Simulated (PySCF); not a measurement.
## C$_{4}$H$_{6}$O$_{2}$: single-point calculation

System: C$_{4}$H$_{6}$O$_{2}$.
Method: CCSD(T)/def2-SVP, RHF (PySCF 2.14.0).

The geometry comes from this level: GFN2-xTB.

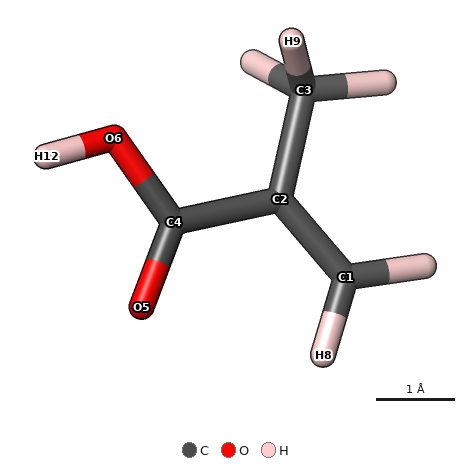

**Figure 1.** The structure (stick view, seen at a tilt; atoms are numbered from 1 in the order of the input).

Summary

```tsv
quantity	value
outcome	converged
total energy	−305.435567 hartree
SCF energy	−304.465257 hartree
correlation energy	−0.970311 hartree
(T) correction	−0.031444 hartree
basis functions	114
T1 diagnostic	0.014
HOMO of the SCF reference	−10.33 eV
LUMO of the SCF reference	2.82 eV
hardware	1 thread of Arm Neoverse V2, 112 GiB of memory available, shared host
wall time	3.6 min
peak memory	1.4 GiB
```

The input (run.py)
```python
from pyscf import gto, cc

mol = gto.M(
    atom='''
C   -0.526110  -1.451520  -0.688140
C   -0.052500  -0.344590  -0.123660
C    1.223740  -0.269690   0.649450
C   -0.838050   0.907420  -0.263600
O   -1.874150   1.013120  -0.871390
O   -0.277200   1.950690   0.367890
H   -0.006630  -2.391980  -0.622930
H   -1.455010  -1.432790  -1.232470
H    1.029520   0.085800   1.660140
H    1.904510   0.438700   0.180210
H    1.698570  -1.245620   0.696710
H   -0.826690   2.740470   0.247770
''',
    basis='def2-svp',
    max_memory=1860,
    verbose=4,
)

calc0 = mol.RHF()
calc0.conv_tol = 1e-10
calc0.kernel()
if not calc0.converged:
    calc0 = calc0.newton().run(calc0.mo_coeff, calc0.mo_occ)

mycc = cc.CCSD(calc0, frozen=6)
mycc.kernel()
e_t = mycc.ccsd_t()
e_final = mycc.e_tot + e_t
print('E(%s) = %.9f' % ('CCSD(T)', e_final))
```

Run as:
```bash
OMP_NUM_THREADS=1 python run.py
```

Log
```
PySCF version 2.14.0

[INPUT] num. atoms = 12
[INPUT] num. electrons = 46
[INPUT] charge = 0
[INPUT] spin (= nelec alpha-beta = 2S) = 0
[INPUT] symmetry False subgroup None
[INPUT] Mole.unit = angstrom
[INPUT] Symbol           X                Y                Z      unit          X                Y                Z       unit  Magmom
[INPUT]  1 C     -0.526110000000  -1.451520000000  -0.688140000000 AA   -0.994203811395  -2.742975264329  -1.300396135358 Bohr   0.0
[INPUT]  2 C     -0.052500000000  -0.344590000000  -0.123660000000 AA   -0.099210621540  -0.651180725264  -0.233683532564 Bohr   0.0
[INPUT]  3 C      1.223740000000  -0.269690000000   0.649450000000 AA    2.312533447675  -0.509640238534   1.227282631599 Bohr   0.0
[INPUT]  4 C     -0.838050000000   0.907420000000  -0.263600000000 AA   -1.583684978692   1.714775279953  -0.498131806435 Bohr   0.0
[INPUT]  5 O     -1.874150000000   1.013120000000  -0.871390000000 AA   -3.541630216354   1.914519331319  -1.646688447685 Bohr   0.0
[INPUT]  6 O     -0.277200000000   1.950690000000   0.367890000000 AA   -0.523832081729   3.686269853928   0.695211343966 Bohr   0.0
[INPUT]  7 H     -0.006630000000  -2.391980000000  -0.622930000000 AA   -0.012528884206  -4.520187095437  -1.177167094775 Bohr   0.0
[INPUT]  8 H     -1.455010000000  -1.432790000000  -1.232470000000 AA   -2.749570408503  -2.707580694016  -2.329030756743 Bohr   0.0
[INPUT]  9 H      1.029520000000   0.085800000000   1.660140000000 AA    1.945510839762   0.162138501488   3.137209928435 Bohr   0.0
[INPUT] 10 H      1.904510000000   0.438700000000   0.180210000000 AA    3.599002301495   0.829022850847   0.340547544908 Bohr   0.0
[INPUT] 11 H      1.698570000000  -1.245620000000   0.696710000000 AA    3.209832103402  -2.353880655281   1.316591088246 Bohr   0.0
[INPUT] 12 H     -0.826690000000   2.740470000000   0.247770000000 AA   -1.562217689917   5.178737752587   0.468217441883 Bohr   0.0

nuclear repulsion = 230.064920714411
number of shells = 54
number of NR pGTOs = 186
number of NR cGTOs = 114
basis = def2-svp
ecp = {}

******** <class 'pyscf.scf.hf.RHF'> ********
method = RHF
initial guess = minao
damping factor = 0
level_shift factor = 0
DIIS = <class 'pyscf.scf.diis.CDIIS'>
diis_start_cycle = 1
diis_space = 8
diis_damp = 0
SCF conv_tol = 1e-10
SCF conv_tol_grad = None
SCF max_cycles = 50
direct_scf = True
direct_scf_tol = 1e-13
Set gradient conv threshold to 1e-05
Initial guess from minao.
init E= -305.637479948234
  HOMO = -0.274305996367996  LUMO = -0.0102816962981658  gap/eV = 7.18447
cycle= 1 E= -304.296917530809  delta_E= 1.34  |g|= 0.846  |ddm|= 3.49
  HOMO = -0.361396781766915  LUMO = 0.0558768819479827  gap/eV = 11.35459
cycle= 2 E= -304.399768790895  delta_E= -0.103  |g|= 0.587  |ddm|= 1.27
  HOMO = -0.382162380596218  LUMO = 0.0952270951520751  gap/eV = 12.99043
cycle= 3 E= -304.462624222039  delta_E= -0.0629  |g|= 0.0855  |ddm|= 0.577
  HOMO = -0.378703640191566  LUMO = 0.103604957034199  gap/eV = 13.12429
cycle= 4 E= -304.464866014319  delta_E= -0.00224  |g|= 0.036  |ddm|= 0.126
  HOMO = -0.379942262274332  LUMO = 0.103388159903358  gap/eV = 13.15209
cycle= 5 E= -304.465199596531  delta_E= -0.000334  |g|= 0.00839  |ddm|= 0.0475
  HOMO = -0.37987062911997  LUMO = 0.103378257599593  gap/eV = 13.14987
cycle= 6 E= -304.465243422075  delta_E= -4.38e-05  |g|= 0.00399  |ddm|= 0.0196
  HOMO = -0.379582620940694  LUMO = 0.10377168408666  gap/eV = 13.15274
cycle= 7 E= -304.465255148756  delta_E= -1.17e-05  |g|= 0.00135  |ddm|= 0.0126
  HOMO = -0.37954683189971  LUMO = 0.103801697402111  gap/eV = 13.15258
cycle= 8 E= -304.465256527181  delta_E= -1.38e-06  |g|= 0.00048  |ddm|= 0.0042
  HOMO = -0.379547340106287  LUMO = 0.103797302781525  gap/eV = 13.15248
cycle= 9 E= -304.465256640947  delta_E= -1.14e-07  |g|= 0.000118  |ddm|= 0.00114
  HOMO = -0.379530335674631  LUMO = 0.10380579192763  gap/eV = 13.15225
cycle= 10 E= -304.465256650341  delta_E= -9.39e-09  |g|= 5.25e-05  |ddm|= 0.000254
  HOMO = -0.379531582251365  LUMO = 0.103800977701193  gap/eV = 13.15215
cycle= 11 E= -304.465256651836  delta_E= -1.5e-09  |g|= 1.49e-05  |ddm|= 0.000119
  HOMO = -0.379532040927286  LUMO = 0.10380059766066  gap/eV = 13.15215
cycle= 12 E= -304.465256652011  delta_E= -1.74e-10  |g|= 5.19e-06  |ddm|= 4.3e-05
  HOMO = -0.379531196406126  LUMO = 0.103801183295344  gap/eV = 13.15214
cycle= 13 E= -304.465256652027  delta_E= -1.66e-11  |g|= 1.64e-06  |ddm|= 1.51e-05
  HOMO = -0.379531656255281  LUMO = 0.103800877106029  gap/eV = 13.15215
Extra cycle  E= -304.465256652029  delta_E= -1.59e-12  |g|= 7.93e-07  |ddm|= 3.05e-06
converged SCF energy = -304.465256652029

******** <class 'pyscf.cc.ccsd.CCSD'> ********
CC2 = 0
CCSD nocc = 17, nmo = 108
frozen orbitals 6
max_cycle = 50
direct = 0
conv_tol = 1e-07
conv_tol_normt = 1e-05
diis_space = 6
diis_start_cycle = 0
diis_start_energy_diff = 1e+09
Init t2, MP2 energy = -305.362046285134  E_corr(MP2) -0.896789633105318
Init E_corr(CCSD) = -0.896789633105611
cycle = 1  E_corr(CCSD) = -0.908128975167348  dE = -0.0113393421  norm(t1,t2) = 0.0821575
cycle = 2  E_corr(CCSD) = -0.933806736947153  dE = -0.0256777618  norm(t1,t2) = 0.0279459
cycle = 3  E_corr(CCSD) = -0.934629164333988  dE = -0.000822427387  norm(t1,t2) = 0.0154714
cycle = 4  E_corr(CCSD) = -0.939077452006418  dE = -0.00444828767  norm(t1,t2) = 0.00673788
cycle = 5  E_corr(CCSD) = -0.93912224782323  dE = -4.47958168e-05  norm(t1,t2) = 0.00168677
cycle = 6  E_corr(CCSD) = -0.938867874683216  dE = 0.00025437314  norm(t1,t2) = 0.000612369
cycle = 7  E_corr(CCSD) = -0.938844859280095  dE = 2.30154031e-05  norm(t1,t2) = 0.000232596
cycle = 8  E_corr(CCSD) = -0.938866876464987  dE = -2.20171849e-05  norm(t1,t2) = 8.11968e-05
cycle = 9  E_corr(CCSD) = -0.9388671705299  dE = -2.94064913e-07  norm(t1,t2) = 3.5902e-05
cycle = 10  E_corr(CCSD) = -0.93886716942843  dE = 1.10147014e-09  norm(t1,t2) = 1.0138e-05
cycle = 11  E_corr(CCSD) = -0.938866878854657  dE = 2.90573773e-07  norm(t1,t2) = 4.20487e-06
cycle = 12  E_corr(CCSD) = -0.938866768669067  dE = 1.1018559e-07  norm(t1,t2) = 1.85382e-06
cycle = 13  E_corr(CCSD) = -0.938866790181081  dE = -2.15120138e-08  norm(t1,t2) = 9.30575e-07
```

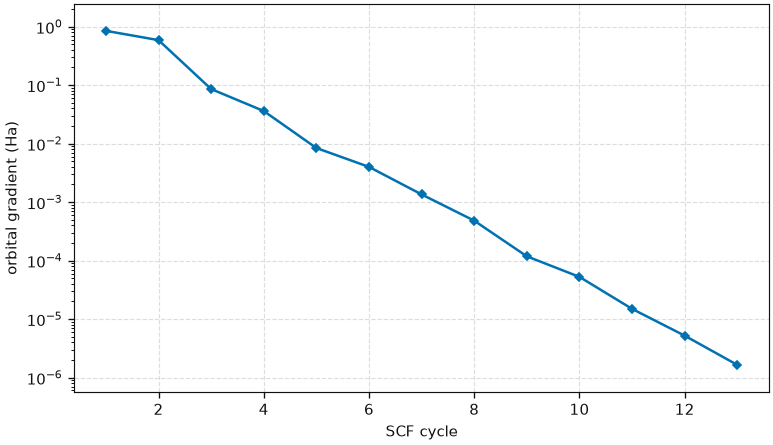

**Figure 2.** Convergence of the self-consistent field: orbital gradient against the SCF cycle. The residual falls at every step.

```
CCSD converged
E(CCSD) = -305.4041234422098  E_corr = -0.938866790181081
CCSD(T) correction = -0.0314437786002358
E(CCSD(T)) = -305.435567221
```

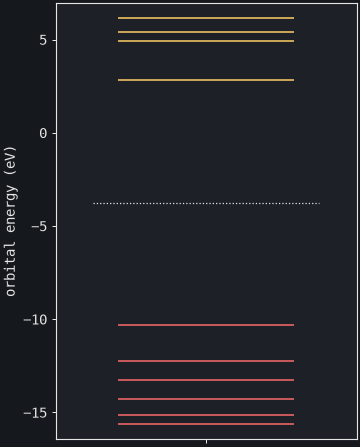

**Figure 3.** Orbital energies near the frontier (SCF reference); the dotted line parts filled from empty levels, and levels within 0.02 eV of each other stand side by side. Highest filled −10.33 eV, lowest empty 2.82 eV, 13.15 eV apart.
